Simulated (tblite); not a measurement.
# C3H11BNP: the cost of one run

Programs: tblite 0.8.0 and PySCF 2.14.0, with density-fitted response routines of our own. Each step states its level of theory. These are calculated values for one molecule in the gas phase, unless marked as measured. Atoms count from 0, in the outputs and in this text.

### 1 Starting geometry

17 atoms, charge 0, multiplicity 1; geometry from: force field or distance geometry start.

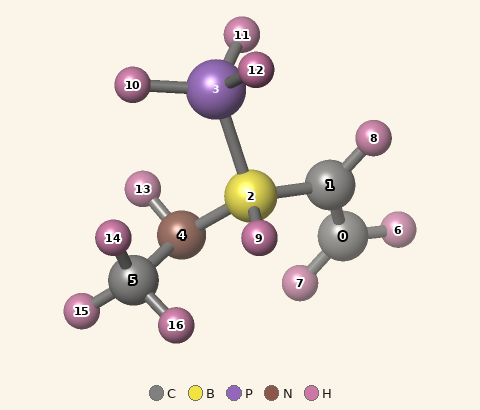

The starting geometry (carbon grey, boron yellow, phosphorus purple, nitrogen brown, hydrogen pink), atoms numbered.

### 2 Optimising the geometry with GFN2-xTB

What the job is given:

```
{"job": {"kind": "relax", "xc": "GFN2-xTB", "basis": "xTB"}, "charge": 0, "multiplicity": 1}
C      2.327200    -0.579300    -0.667000
C      1.702400     0.242700     0.176400
B      0.174200     0.029500     0.397900
P     -0.573400     1.772200     0.603400
N     -0.524700    -0.615600    -0.811900
C     -1.636100    -1.388000    -0.247500
H      3.398100    -0.451600    -0.834300
H      1.805400    -1.360100    -1.209500
H      2.227500     1.022200     0.735100
H     -0.075300    -0.674500     1.326900
H     -1.918700     1.826400     0.241000
H      0.192000     2.697400    -0.090700
H     -0.474600     2.084800     1.991700
H     -0.978800     0.141700    -1.386900
H     -2.283900    -0.705100     0.363800
H     -2.214200    -1.901300    -1.025800
H     -1.154200    -2.129200     0.427600
```

Command:

```
$ OMP_NUM_THREADS=1 python probes_run.py task.json out
```

One launch serves the whole session: the jobs run in the order shown.

Q: Estimate the wall time and peak memory of this first job on 1 thread of Intel Xeon at 2.50GHz, shared host.

About 6 s, with a peak of 0.18 GiB.
